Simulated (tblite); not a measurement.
Frequency calculation of CH$_{3}$Cl$_{2}$Sc

System: CH$_{3}$Cl$_{2}$Sc, SMILES [CH3][Sc]([Cl])[Cl].
Method: GFN2-xTB, R-SCC (tblite 0.8.0).

The geometry was optimised with GFN2-xTB.

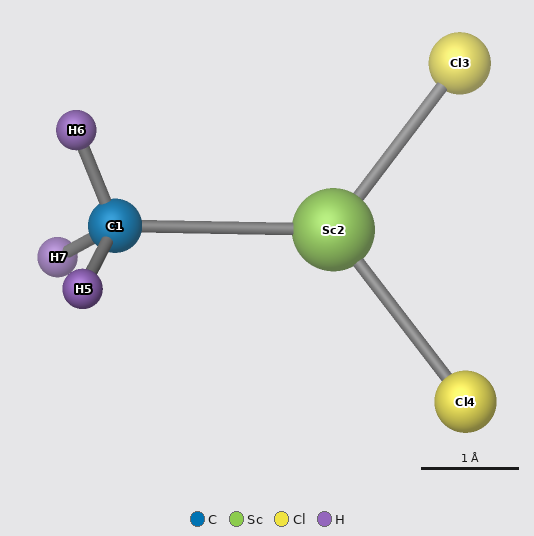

*The structure (ball-and-stick view, seen at a tilt; atoms are numbered from 1 in the order of the input). Sticks mark near contacts.*

Bond lengths as drawn: Cl–Sc 2.26 Å, C–H 1.10 Å and C–Sc 2.29 Å.

Key numbers

- outcome: converged
- total energy: −13.865132 hartree
- basis functions: 34
- largest force: 0.002 eV/Å
- HOMO: −11.21 eV
- LUMO: −9.60 eV
- zero-point energy: 0.034788 hartree
- dipole moment: 4.08 D
- wavenumbers, lowest and highest: 9i and 2920 cm⁻¹
- hardware: 1 thread of Intel Xeon @ 2.70GHz, 189 GiB of memory available, shared host
- wall time: 0.64 s
- peak memory: 0.067 GiB

Input file (job.py)
```python
import json
import numpy as np
from tblite.interface import Calculator
from tblite.interface import symbols_to_numbers
from ase.data import atomic_masses

symbols = list(map(str, np.loadtxt("molecule.xyz", skiprows=2, usecols=0, dtype=str, ndmin=1)))
numbers = np.array(symbols_to_numbers(symbols))
positions = np.loadtxt("molecule.xyz", skiprows=2, usecols=(1, 2, 3), ndmin=2) / 0.52917721

calc = Calculator("GFN2-xTB", numbers, positions, charge=0, uhf=0)
calc.set("verbosity", 0)
calc.set("accuracy", 0.01)
result = calc.singlepoint()
h = 0.005  # bohr
n = positions.size
H, D = np.zeros((n, n)), np.zeros((n, 3))
for a in range(n):
    g, d = [], []
    for sign in (1, -1):
        x = positions.ravel().copy()
        x[a] += sign * h
        calc.update(x.reshape(-1, 3))
        y = calc.singlepoint()
        g.append(y.get('gradient').ravel())
        d.append(y.get('dipole'))
    H[a], D[a] = (g[0] - g[1]) / (2 * h), (d[0] - d[1]) / (2 * h)
mass = np.repeat(atomic_masses[numbers], 3)
H = (H + H.T) / 2 / np.sqrt(np.outer(mass, mass))
# project out translations and rotations
com = positions - atomic_masses[numbers] @ positions / atomic_masses[numbers].sum()
T = [np.tile(v, len(numbers)) for v in np.eye(3)] + [np.cross(com, v).ravel() for v in np.eye(3)]
U, sv, _ = np.linalg.svd((np.array(T) * np.sqrt(mass)).T)
Q = U[:, (sv > 1e-3 * sv.max()).sum():]
w, V = np.linalg.eigh(Q.T @ H @ Q)
freq = np.sign(w) * np.sqrt(np.abs(w)) * 5140.487
inten = (((Q @ V).T / np.sqrt(mass)) @ D) ** 2
inten = inten.sum(axis=1) * 974.88
print(f"E = {result.get('energy'):.8f} Eh, max gradient {np.abs(result.get('gradient')).max():.2e} Eh/bohr")
print("mode   frequency/cm^-1   IR/(km/mol)")
for i, (v, s) in enumerate(zip(freq, inten), 1):
    print(f"{i:4d} {v:14.2f} {s:14.3f}")
zpe = freq[freq > 0].sum() / 2 / 219474.63
print(f"imaginary modes: {(freq < -10).sum()}, zero-point energy {zpe:.6f} Eh = {zpe * 27.211386:.4f} eV")
out = {k: np.asarray(result.get(k)).tolist() for k in ("energy", "gradient", "charges", "dipole", "orbital-energies", "orbital-occupations")}
out.update(symbols=symbols, positions=(positions * 0.529177210903).tolist(), frequencies=freq.tolist(), intensities=inten.tolist(), zpe=zpe)
json.dump(out, open("results.json", "w"))
```

File molecule.xyz
```
7

C     -0.229481     1.155318    -0.016921
Sc     0.221106    -1.093940     0.020855
Cl     1.908276    -2.131538     1.118980
Cl    -0.950310    -2.722913    -1.028875
H     -1.302144     1.398876    -0.057173
H      0.156231     1.711448     0.850349
H      0.196322     1.682749    -0.887225
```

Launched with:
```bash
python job.py
```

The program's output
```
E = -13.86513210 Eh, max gradient 2.73e-05 Eh/bohr
mode   frequency/cm^-1   IR/(km/mol)
   1          -8.90          0.120
   2          46.16          5.994
   3          54.51         20.169
   4          86.80         11.806
   5         266.43          7.027
   6         343.29        103.732
   7         387.50        100.797
   8         523.38        137.205
   9         575.41        117.723
  10        1306.52         44.066
  11        1498.99          6.304
  12        1500.03         11.645
  13        2865.49         13.754
  14        2895.95         33.436
  15        2919.83          8.999
imaginary modes: 0, zero-point energy 0.034788 Eh = 0.9466 eV
```

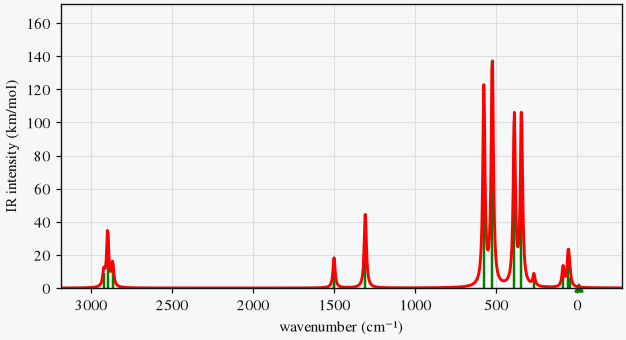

*Harmonic infrared spectrum, unscaled: sticks (degenerate modes added up, dark ones marked on the axis) with a Lorentzian envelope of 16 cm⁻¹ full width, scaled to the tallest stick; imaginary modes are drawn at negative wavenumbers.*

15 modes from 9i to 2920 cm⁻¹, 1 imaginary beyond 8i (9i cm⁻¹): not a clean minimum; so soft a mode can be a shallow saddle, an incomplete relaxation or noise of the force constants. The strongest line is at 523 cm⁻¹ (137 km/mol). All modes, in cm⁻¹ (km/mol): 9i (0.1), 46 (6.0), 55 (20), 87 (11.8), 266 (7.0), 343 (104), 388 (101), 523 (137), 575 (118), 1307 (44), 1499 (6.3), 1500 (11.6), 2865 (13.8), 2896 (33), 2920 (9.0).

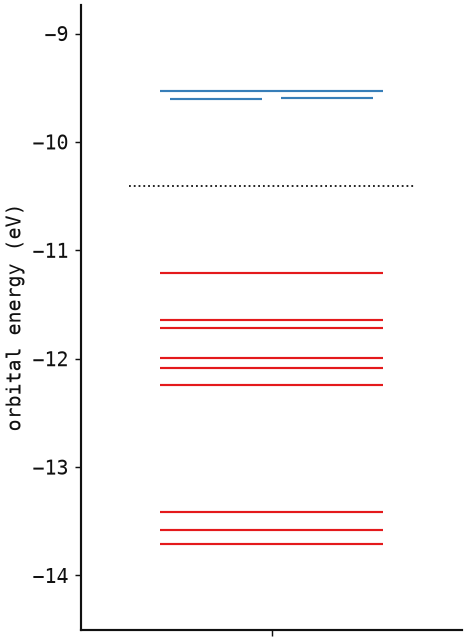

*Orbital energies near the frontier; the dotted line parts filled from empty levels, and levels within 0.02 eV of each other stand side by side.*

Highest filled −11.21 eV, lowest empty −9.60 eV, 1.61 eV apart.

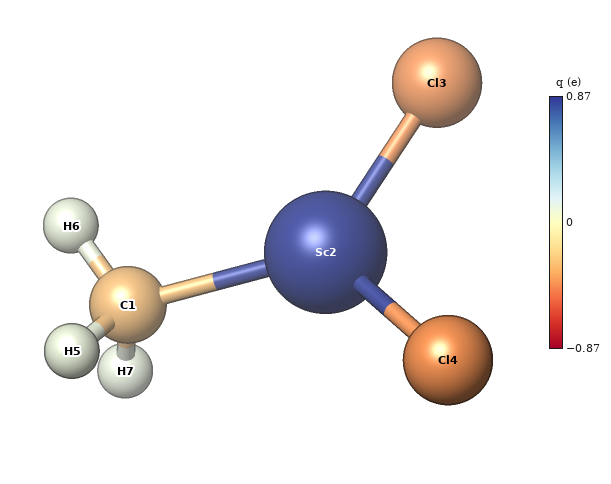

*Mulliken charges, as the colour of each atom (ball-and-stick view, seen at a tilt; atoms are numbered from 1 in the order of the input).*

By element: C −0.29, Sc +0.83, Cl −0.41 and H +0.09 to +0.10 e.
